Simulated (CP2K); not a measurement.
# Inner-shell spectrum of dimethyl sulfoxide

Wanted: line positions and strengths at the C K edge of dimethyl sulfoxide.

Method: linear-response TDDFT with core-valence separation, all-electron GAPW, in CP2K 2026.2.

## (1) Starting point

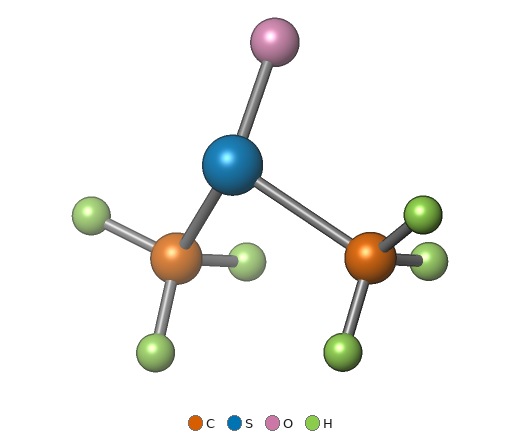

The starting structure, seen tilted (carbon orange, sulfur blue, oxygen pink, hydrogen green).

Bond lengths: C1–S2 1.809 Å, S2–C3 1.809 Å, S2–O4 1.500 Å, C1–H5 1.093 Å, C1–H6 1.092 Å, C1–H7 1.093 Å, C3–H8 1.093 Å, C3–H9 1.092 Å, C3–H10 1.093 Å. Angles: C1–S2–C3 95.8°, C1–S2–O4 107.5°, C3–S2–O4 107.5°, S2–C1–H5 108.6°, S2–C1–H6 109.5°, S2–C1–H7 110.0°, H5–C1–H6 109.3°, H5–C1–H7 109.4°, H6–C1–H7 110.1°, S2–C3–H8 110.0°, S2–C3–H9 108.6°, S2–C3–H10 109.5°, H8–C3–H9 109.4°, H8–C3–H10 110.1°.

## (2) Geometry

The start structure is a rough guess, built from the bonding pattern.

run.inp reads:

```
&GLOBAL
  PROJECT mol
  RUN_TYPE GEO_OPT
  PRINT_LEVEL LOW
  PREFERRED_DIAG_LIBRARY SCALAPACK
&END GLOBAL
&MOTION
  &GEO_OPT
    OPTIMIZER BFGS
    MAX_ITER 60
    MAX_FORCE 6.0E-4
    MAX_DR 6.0E-3
    RMS_DR 3.0E-3
  &END GEO_OPT
&END MOTION
&FORCE_EVAL
  &DFT
    BASIS_SET_FILE_NAME BASIS_MOLOPT_UZH
    POTENTIAL_FILE_NAME POTENTIAL_UZH
    CHARGE 0
    &MGRID
      CUTOFF 320
      REL_CUTOFF 40
    &END MGRID
    &SCF
      EPS_SCF 1.0E-6
      MAX_SCF 60
    &END SCF
    &XC
      &XC_FUNCTIONAL PBE
      &END XC_FUNCTIONAL
    &END XC
  &END DFT
  &SUBSYS
    &CELL
      ABC 12 12 12
      PERIODIC XYZ
    &END CELL
    &TOPOLOGY
      &CENTER_COORDINATES
      &END CENTER_COORDINATES
    &END TOPOLOGY
    &COORD
      C    -1.269600    0.146100   -0.461800
      S    -0.077200   -1.025700    0.229400
      C     1.352800    0.075400    0.104500
      O    -0.396100   -1.187300    1.686200
      H    -2.259200   -0.316900   -0.450700
      H    -0.993000    0.382900   -1.491800
      H    -1.289300    1.057500    0.140600
      H     1.169300    0.991200    0.671400
      H     2.224400   -0.437800    0.517400
      H     1.538000    0.314600   -0.945300
    &END COORD
    &KIND C
      BASIS_SET TZV2P-MOLOPT-PBE-GTH-q4
      POTENTIAL GTH-PBE-q4
    &END KIND
    &KIND S
      BASIS_SET TZV2P-MOLOPT-PBE-GTH-q6
      POTENTIAL GTH-PBE-q6
    &END KIND
    &KIND O
      BASIS_SET TZV2P-MOLOPT-PBE-GTH-q6
      POTENTIAL GTH-PBE-q6
    &END KIND
    &KIND H
      BASIS_SET TZV2P-MOLOPT-PBE-GTH-q1
      POTENTIAL GTH-PBE-q1
    &END KIND
  &END SUBSYS
&END FORCE_EVAL
```

Launch:

```
OMP_NUM_THREADS=4 cp2k.psmp -i run.inp -o run.out
```

Numbers of over 12 decimals in the logs are rounded to 6 here.

The program printed:

```text
 [... set-up and first SCF ...]
    15 DIIS/Diag.  0.24E-06    0.8     0.00000016       -41.1599928011 -2.15E-12
  *** SCF run converged in    15 steps ***
  Electronic density on regular grids:        -25.9999999997        0.0000000003
  Core density on regular grids:               25.9999999981       -0.0000000019
  Total charge density on r-space grids:       -0.0000000016
  Total charge density g-space grids:          -0.0000000016
  Overlap energy of the core charge distribution:               1.87396e-06
[...]
Total charge density on r-space grids:        0.0000000337
  Total charge density g-space grids:           0.0000000337
  Overlap energy of the core charge distribution:               1.65191e-06
  Self energy of the core charge distribution:               -100.815855
  Core Hamiltonian energy:                                     28.639479
  Hartree energy:                                              42.437541
  Exchange-correlation energy:                                -11.421882
  Total energy:                                               -41.160715
 ENERGY| Total FORCE_EVAL ( QS ) energy [hartree]            -41.160715
```

Elapsed: 1.7 min, on 4 threads of Arm Neoverse V1, shared host; peak memory 1 GiB; 4.4 min of CPU time.

The optimisation converged. Bond lengths (Å): C1–S2 1.824, S2–C3 1.825, S2–O4 1.499, C–H 1.096 to 1.098.

## (3) C K edge, PBEh(45%), aug-cc-pVDZ

One atom of each bonding pattern is excited: C1 (bonded to S and 3 H), counted 2 times.

run.inp reads:

```
&GLOBAL
  PROJECT mol
  RUN_TYPE ENERGY
  PRINT_LEVEL LOW
  PREFERRED_DIAG_LIBRARY SCALAPACK
&END GLOBAL
&FORCE_EVAL
  &DFT
    BASIS_SET_FILE_NAME EMSL_BASIS_SETS
    POTENTIAL_FILE_NAME POTENTIAL
    AUTO_BASIS RI_XAS MEDIUM
    CHARGE 0
    &MGRID
      CUTOFF 300
      REL_CUTOFF 50
      NGRIDS 5
    &END MGRID
    &QS
      METHOD GAPW
    &END QS
    &POISSON
      PERIODIC NONE
      PSOLVER WAVELET
    &END POISSON
    &SCF
      SCF_GUESS ATOMIC
      EPS_SCF 1.0E-07
      MAX_SCF 60
    &END SCF
    &XC
      &XC_FUNCTIONAL
        &HYB_GGA_XC_PBEH
          _BETA 0.45
        &END HYB_GGA_XC_PBEH
      &END XC_FUNCTIONAL
      &HF
        FRACTION 0.45
        &MEMORY
          MAX_MEMORY 6000
        &END MEMORY
      &END HF
    &END XC
    &XAS_TDP
      &DONOR_STATES
        DEFINE_EXCITED BY_INDEX
        ATOM_LIST 1
        STATE_TYPES 1s
        N_SEARCH 8
        LOCALIZE
      &END DONOR_STATES
      TAMM_DANCOFF T
      N_EXCITED 30
      GRID C 150 200
      &KERNEL
        RI_REGION 3
        &XC_FUNCTIONAL
          &HYB_GGA_XC_PBEH
            _BETA 0.45
          &END HYB_GGA_XC_PBEH
        &END XC_FUNCTIONAL
        &EXACT_EXCHANGE
          FRACTION 0.45
        &END EXACT_EXCHANGE
      &END KERNEL
    &END XAS_TDP
    &LOCALIZE
    &END LOCALIZE
  &END DFT
  &SUBSYS
    &CELL
      ABC 13 13 13
      PERIODIC NONE
    &END CELL
    &TOPOLOGY
      &CENTER_COORDINATES
      &END CENTER_COORDINATES
    &END TOPOLOGY
    &COORD
      C    -1.277647    0.160513   -0.476566
      S    -0.079320   -1.029202    0.213073
      C     1.367122    0.078470    0.109803
      O    -0.410465   -1.180076    1.667435
      H    -2.257253   -0.330344   -0.444311
      H    -1.012185    0.399397   -1.514946
      H    -1.286183    1.062478    0.149302
      H     1.166222    0.986085    0.694023
      H     2.212985   -0.468438    0.542771
      H     1.576724    0.321116   -0.940584
    &END COORD
    &KIND C
      BASIS_SET aug-cc-pVDZ
      POTENTIAL ALL
    &END KIND
    &KIND S
      BASIS_SET aug-cc-pVDZ
      POTENTIAL ALL
    &END KIND
    &KIND O
      BASIS_SET aug-cc-pVDZ
      POTENTIAL ALL
    &END KIND
    &KIND H
      BASIS_SET aug-cc-pVDZ
      POTENTIAL ALL
    &END KIND
  &END SUBSYS
&END FORCE_EVAL
```

The program printed:

```text
[banner, memory and clock lines left out]
 [... set-up lines ...]
 [... banner ...]
 TOTAL NUMBERS AND MAXIMUM NUMBERS
  Total number of            - Atomic kinds:                                   4
                             - Atoms:                                         10
                             - Shell sets:                                    62
                             - Shells:                                        68
                             - Primitive Cartesian functions:                117
                             - Cartesian basis functions:                    158
                             - Spherical basis functions:                    150
  Maximum angular momentum of the orbital basis functions:                     2
 SCF PARAMETERS         Density guess:                                    ATOMIC
                        max_scf:                                              60
                        max_scf_history:                                       0
                        max_diis:                                              4
                        eps_scf:                                        1.00E-07
                        eps_scf_history:                                0.00E+00
                        eps_diis:                                       1.00E-01
                        eps_eigval:                                     1.00E-05
                        level_shift [a.u.]:                             0.000000
                        Mixing method:                           DIRECT_P_MIXING
                        No outer SCF
 Extrapolation method: initial_guess
 Number of electrons:                                                         42
 Number of occupied orbitals:                                                 21
 Number of molecular orbitals:                                                21
 Number of orbital functions:                                                150
 Number of independent orbital functions:                                    150
 SCF WAVEFUNCTION OPTIMIZATION
  Step     Update method      Time    Convergence         Total energy    Change
     1 P_Mix/Diag. 0.40E+00    8.1     0.43237294      -553.8240748011 -5.54E+02
     2 P_Mix/Diag. 0.40E+00    1.8     0.24500095      -553.3308693320  4.93E-01
     3 P_Mix/Diag. 0.40E+00    1.8     0.15122971      -553.1197930663  2.11E-01
     4 P_Mix/Diag. 0.40E+00    1.8     0.08985783      -553.0262469026  9.35E-02
     5 DIIS/Diag.  0.62E-02    1.8     0.05303364      -552.9824480302  4.38E-02
     6 DIIS/Diag.  0.45E-02    1.8     0.00091289      -552.9349669492  4.75E-02
     7 DIIS/Diag.  0.40E-02    1.8     0.00283926      -552.9349909107 -2.40E-05
     8 DIIS/Diag.  0.73E-02    1.8     0.00377528      -552.9348919490  9.90E-05
     9 DIIS/Diag.  0.83E-02    1.8     0.00708822      -552.9348815053  1.04E-05
    10 DIIS/Diag.  0.11E-02    1.8     0.00084080      -552.9350535097 -1.72E-04
    11 DIIS/Diag.  0.55E-03    1.7     0.00029320      -552.9350553861 -1.88E-06
    12 DIIS/Diag.  0.57E-03    1.8     0.00016407      -552.9350553959 -9.72E-09
    13 DIIS/Diag.  0.86E-04    1.8     0.00002171      -552.9350554985 -1.03E-07
    14 DIIS/Diag.  0.68E-05    1.8     0.00000273      -552.9350555030 -4.56E-09
    15 DIIS/Diag.  0.26E-05    1.8     0.00000180      -552.9350555031 -5.99E-11
    16 DIIS/Diag.  0.67E-06    1.8     0.00000045      -552.9350555031 -5.46E-12
    17 DIIS/Diag.  0.27E-06    1.7     0.00000035      -552.9350555031 -1.14E-12
    18 DIIS/Diag.  0.14E-06    1.8     0.00000012      -552.9350555031 -2.27E-13
    19 DIIS/Diag.  0.16E-06    1.7     0.00000004      -552.9350555031 -2.27E-13
  *** SCF run converged in    19 steps ***
  Electronic density on regular grids:        -29.4713729451       12.5286270549
  Core density on regular grids:               42.0000000000       -0.0000000000
  Hard and soft densities (Lebedev):         -137.3633644391     -124.8347374975
  Total Rho_soft + Rho1_hard - Rho1_soft      -41.9999998868
  Total charge density (r-space):               0.0000001132
  Total Rho_soft + Rho0_soft (g-space):         0.0000002267
  Overlap energy of the core charge distribution:               4.63861e-06
  Self energy of the core charge distribution:               -311.541949
  Core Hamiltonian energy:                                   -246.460990
  Hartree energy:                                              93.872545
  Exchange-correlation energy:                                 -8.551488
  Hartree-Fock Exchange energy:                               -20.585028
  GAPW| Exc from hard and soft atomic rho1:                   -17.974316
  GAPW| local Eh = 1 center integrals:                        -41.693834
  Total energy:                                              -552.935056
  !===========================================================================!
  !                              XAS TDP                                      !
  !    Starting TDDFPT driven X-rays absorption spectroscopy calculations     !
  !===========================================================================!
  # Create and initialize the XAS_TDP environment
 LOCALIZE| The spread relative to a set of orbitals is computed
 LOCALIZE| Orbitals to be localized: Those with index between          1 and        8
 LOCALIZE| Spread defined by the Berry phase operator
 LOCALIZE| Optimal unitary transformation generated by Jacobi algorithm
  XAS_TDP| Reference calculation: Restricted Closed-Shell Kohn-Sham
  XAS_TDP| Tamm-Dancoff Approximation (TDA): On
  XAS_TDP| Transition Dipole Representation: VELOCITY
  XAS_TDP| EPS_PGF_XAS: 1.0E-05 (= EPS_PGF_ORB)
  XAS_TDP| EPS_FILTER: 1.0E-10
  XAS_TDP| Radial Grid(s) Info: Kind,  na,  nr
                                   C, 150, 200
  XAS_TDP| RI Region's Radius:  3.00 Ang
  XAS_TDP| XC Kernel Functional(s) used for the kernel:
 [... set-up lines ...]
  XAS_TDP| Exact Exchange Kernel: Yes
  EXACT_EXCHANGE| Scale: 0.450
  EXACT_EXCHANGE| Potential : Coulomb
  EXACT_EXCHANGE| EPS_SCREENING: 1.0E-08
  XAS_TDP| Overlap matrix occupation:  1.00
  # Localizing core orbitals for better identification
    Spread Functional     sum_in -w_i ln(|z_in|^2)    sum_in w_i(1-|z_in|^2)
                          sum_in w_i(1-|z_in|^2)/n
    Initial Spread (Berry) :                 1.5816492609        1.5762101827
                                             0.1970262728
    Localization by iterative Jacobi rotation
    Localization  for spin   1 converged in   4153 iterations
    Spread Functional     sum_in -w_i ln(|z_in|^2)    sum_in w_i(1-|z_in|^2)
                          sum_in w_i(1-|z_in|^2)/n
    Total Spread (Berry) :                   1.0564801093        1.0545096196
                                             0.1318137024
  # Diagonalize localized MOs wrt the KS matrix in the subspace of each excited
    atom for better donor state identification.
  # Assign the relevant subset of the    8  lowest energy MOs to excited atoms
                    Associated    Associated        Distance to   MO spread (Ang^2)
  Spin  MO index    atom index     atom kind    MO center (Ang)   -w_i ln(|z_ij|^2)
     1         4             1             C          7.930E-06           2.756E-02
  # Integrating the xc kernel on the atomic grids ...
      Excited atom, natoms in RI_REGION:
                 1                    9
  # Computing the RI 3-center Coulomb integrals ...
  # Computing the RI 3-center Exchange integrals for batch    1(/   1) of 1 atoms of kind: C
  # Start of calculations for donor state of type 1s for atom   1 of kind C
    The following localized MO(s) have been associated with the donor state(s)
    based on the overlap with the components of a minimal STO basis:
                                             Spin   MO index     overlap(sum)
                                                1          4          0.99248
    The next best overlap for spin 1 is 0.00000 for MO with index    1
    Mulliken population analysis retricted to the associated MO(s) yields:
                                                  Spin  MO index     charge
                                                     1         4      0.992
    Calculations done:
    First singlet XAS excitation energy (eV):                283.912571
  !===========================================================================!
  !     End of TDDFPT driven X-rays absorption spectroscopy calculations      !
  !===========================================================================!
 ENERGY| Total FORCE_EVAL ( QS ) energy [hartree]           -552.935056
```

The job ended after 45 s (4 threads; peak memory 1.7 GiB; 1.9 min of CPU time).

150 basis functions. The leading line of an atom is its first one with 35 % of the strongest within 2.5 eV of its lowest line over the strength cut. The first lines with a strength over 0.0015, states within 0.01 eV together:

```
                             atom  energy (eV)  states  strength, one atom
C1 (bonded to S and 3 H), 2 alike       283.91       1              0.0435
                                        285.16       1              0.0236
                                        285.26       1              0.0210
                                        285.55       1              0.0032
                                        286.11       1              0.0059
                                        286.79       1              0.0017
                                        286.82       1              0.0027
```

On this uncorrected scale the thresholds (GW2X ionisation energy less its shift, from the run below) lie at C1 286.8 eV; lines above them are discretised continuum.

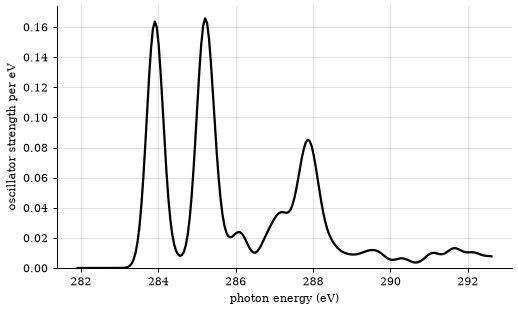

The C K spectrum of all atoms, Gaussian full width 0.5 eV.

## (4) GW2X correction, C K edge

Changed: GW2X switched on. The orbitals of the earlier run with this functional and basis are copied in, so most of the SCF is skipped.

Changes to run.inp since step 3:

```diff
@@ -25,3 +25,3 @@
     &SCF
-      SCF_GUESS ATOMIC
+      SCF_GUESS RESTART
       EPS_SCF 1.0E-07
@@ -64,2 +64,4 @@
       &END KERNEL
+      &GW2X
+      &END GW2X
     &END XAS_TDP
```

The program printed:

```text
 [... SCF ...]
 Total energy:                                              -552.935056
 [...]
  # Start of calculations for donor state of type 1s for atom   1 of kind C
    The following localized MO(s) have been associated with the donor state(s)
    based on the overlap with the components of a minimal STO basis:
                                             Spin   MO index     overlap(sum)
                                                1          4          0.99248
    The next best overlap for spin 1 is 0.00000 for MO with index    1
    Mulliken population analysis retricted to the associated MO(s) yields:
                                                  Spin  MO index     charge
                                                     1         4      0.992
    - GW2X correction for donor MO with spin  1 and MO index    4:
                             iteration                convergence (eV)
                                     1                       11.491440
                                     2                        1.665758
                                     3                        0.015803
                                     4                        0.000001
      Final GW2X shift for this donor MO (eV):   5.922608
    Calculations done:
    First singlet XAS excitation energy (eV):                289.835179
    Ionization potentials for XPS (GW2X):                    292.712337
  !===========================================================================!
  !     End of TDDFPT driven X-rays absorption spectroscopy calculations      !
  !===========================================================================!
 ENERGY| Total FORCE_EVAL ( QS ) energy [hartree]           -551.568731
```

It took 14 s on 4 threads; peak memory 1.7 GiB.

The closing ENERGY line (-551.569 Ha) differs from the SCF total energy (-552.935 Ha); it is printed after the GW2X step and isn't used here.

Against PBEh(45%) in aug-cc-pVDZ, the leading line moves by +5.92 eV, to 289.83 eV.

```
atom  GW2X shift (eV)  core ionisation energy (eV)  leading line (eV)  term value (eV)
  C1             5.92                       292.71             289.83             2.88
```

## (5) Another functional, C K edge

Changed: functional from PBEh(45%) to PBEh(60%).

Changes to run.inp since step 3:

```diff
@@ -32,3 +32,3 @@
         &HYB_GGA_XC_PBEH
-          _BETA 0.45
+          _BETA 0.60
         &END HYB_GGA_XC_PBEH
@@ -36,3 +36,3 @@
       &HF
-        FRACTION 0.45
+        FRACTION 0.6
         &MEMORY
@@ -57,3 +57,3 @@
           &HYB_GGA_XC_PBEH
-            _BETA 0.45
+            _BETA 0.60
           &END HYB_GGA_XC_PBEH
@@ -61,3 +61,3 @@
         &EXACT_EXCHANGE
-          FRACTION 0.45
+          FRACTION 0.6
         &END EXACT_EXCHANGE
```

The program printed:

```text
 [... SCF ...]
 Total energy:                                              -552.966613
 [...]
  # Start of calculations for donor state of type 1s for atom   1 of kind C
    The following localized MO(s) have been associated with the donor state(s)
    based on the overlap with the components of a minimal STO basis:
                                             Spin   MO index     overlap(sum)
                                                1          4          0.99341
    The next best overlap for spin 1 is 0.00000 for MO with index    1
    Mulliken population analysis retricted to the associated MO(s) yields:
                                                  Spin  MO index     charge
                                                     1         4      0.993
    Calculations done:
    First singlet XAS excitation energy (eV):                288.066726
  !===========================================================================!
  !     End of TDDFPT driven X-rays absorption spectroscopy calculations      !
  !===========================================================================!
 ENERGY| Total FORCE_EVAL ( QS ) energy [hartree]           -552.966613
```

It took 40 s on 4 threads; peak memory 1.7 GiB.

Against PBEh(45%) in aug-cc-pVDZ, the leading line moves by +4.16 eV, to 288.07 eV; the strength of C1's goes from 0.0435 to 0.0554. The next line of C1 over the strength cut lies 1.14 eV higher, against 1.25.

(Part 1 of 2 ends here.)

[Banner, clock and machine lines of the logs are left out without a mark of their own.]

[Logs are printed without paths, hosts, clocks, repeated set-up lines and the standing remarks that a program may print on its own settings, such as how far it seeks lower states.]

[Hosts, paths, dates, database ids (printed as entryN), source tags and the programs' standing remarks are cut or masked in the printed files.]
